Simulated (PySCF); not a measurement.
# Run report: Sn³⁺, atomic calculation

Sn³⁺, configuration 1s2 2s2 2p6 3s2 3p6 3d10 4s2 4p6 4d10 5s1, multiplicity 2. Computed at this level: unrestricted r2SCANh, aug-cc-pVTZ-PP with ECP28, scalar-relativistic core potential (PySCF).

### Input
```python
from pyscf import gto, scf, dft, mp, cc
mol = gto.M(atom="Sn 0 0 0", charge=3, spin=1, symmetry="D2h",
            basis="aug-cc-pVTZ-PP",
            ecp="aug-cc-pVTZ-PP")
mf = dft.UKS(mol, xc="HYB_MGGA_XC_R2SCANH")
mf.irrep_nelec = {'Ag': (4, 3), 'B1g': (1, 1), 'B2g': (1, 1), 'B3g': (1, 1), 'B1u': (1, 1), 'B2u': (1, 1), 'B3u': (1, 1)}
mf.kernel()
```

The script is an equivalent of what the driver set up; the driver started from orbitals of its own, so the log can be shorter than this script's would be, and it computed the properties (radii, ⟨L²⟩, response) afterwards. It held the occupations shell by shell, which the script's counts by irreducible representation don't always enforce.

### The program's output (extracts)
```
damping factor = 0
level_shift factor = 0
DIIS = <class 'pyscf.scf.diis.CDIIS'>
diis_start_cycle = 1
diis_space = 10
diis_damp = 0
SCF conv_tol = 1e-09
SCF conv_tol_grad = None
number electrons alpha = 10  beta = 9
XC functionals = HYB_MGGA_XC_R2SCANH
    M. Bursch, H. Neugebauer, S. Ehlert, and S. Grimme.,  J. Chem. Phys. 156, 134105 (2022)
cycle= 1 E= -212.40317294238  delta_E= -0.00303  |g|= 0.0161  |ddm|= 0.637
cycle= 2 E= -212.403277719744  delta_E= -0.000105  |g|= 0.00807  |ddm|= 0.137
cycle= 3 E= -212.403295910989  delta_E= -1.82e-05  |g|= 0.000875  |ddm|= 0.0101
cycle= 4 E= -212.40329658513  delta_E= -6.74e-07  |g|= 2.25e-05  |ddm|= 0.00972
cycle= 5 E= -212.403296585394  delta_E= -2.64e-10  |g|= 1.08e-06  |ddm|= 0.000249
converged SCF energy = -212.403296585394  <S^2> = 0.75089807  2S+1 = 2.0008979
```

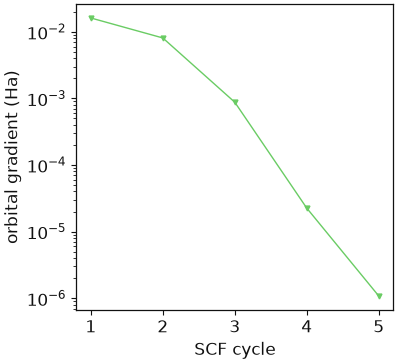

Fig. 1: Convergence: orbital gradient against the SCF cycle. The residual falls at every step. It goes from 0.016 to 1.1×10⁻⁶ in 5 steps.

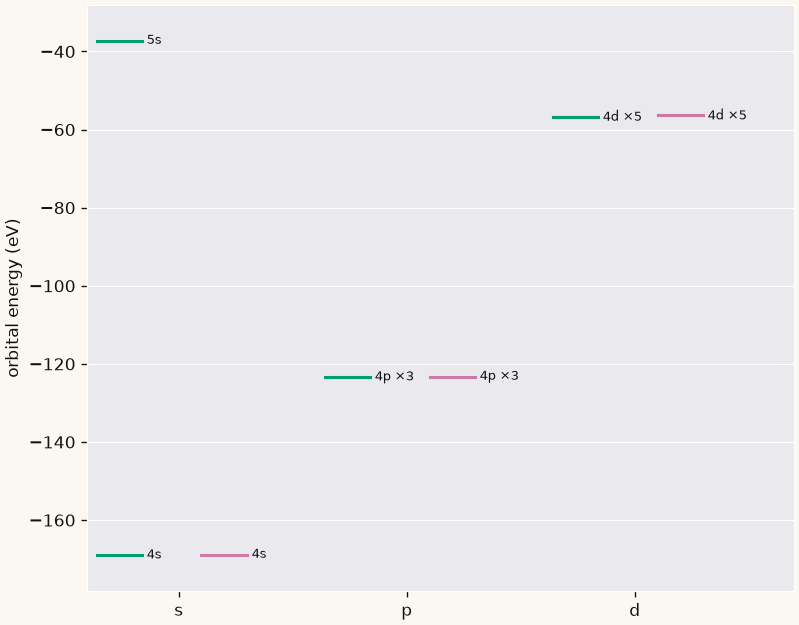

Fig. 2: Orbital energies of the mean field, from the top down to −169.0 eV, by angular momentum, α spin at the left of each column and β at the right; ×n counts the orbitals under one label. The highest filled orbital is 5s α at −37.2 eV, the lowest empty one s β at −33.9 eV.

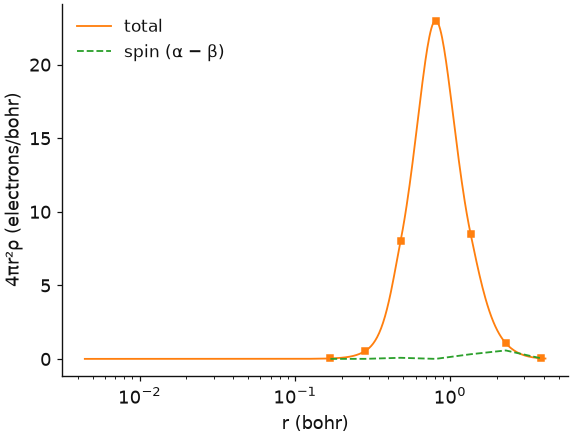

Fig. 3: Spherically averaged radial density 4πr²ρ of the mean field (valence electrons alone, under a core potential) and its spin part; markers are the stored points, which are sparse, and the line is a monotone interpolation between them. The largest stored value is 23.0 electrons/bohr at r = 0.81 bohr. Root-mean-square radii of the shells: 4s 0.877, 4p 0.950, 4d 1.16, 5s 2.23 bohr.

### Results in brief

- outcome: converged
- total energy (valence electrons, under a core potential): −212.403297 hartree
- ⟨S²⟩: 0.751
- static polarisability: 10.1 bohr³
- C₆ of the like pair: 35.2 hartree bohr⁶
- SCF iterations: 5
- hardware: 1 CPU thread, shared host
- CPU time: 7 s (integrals apart)
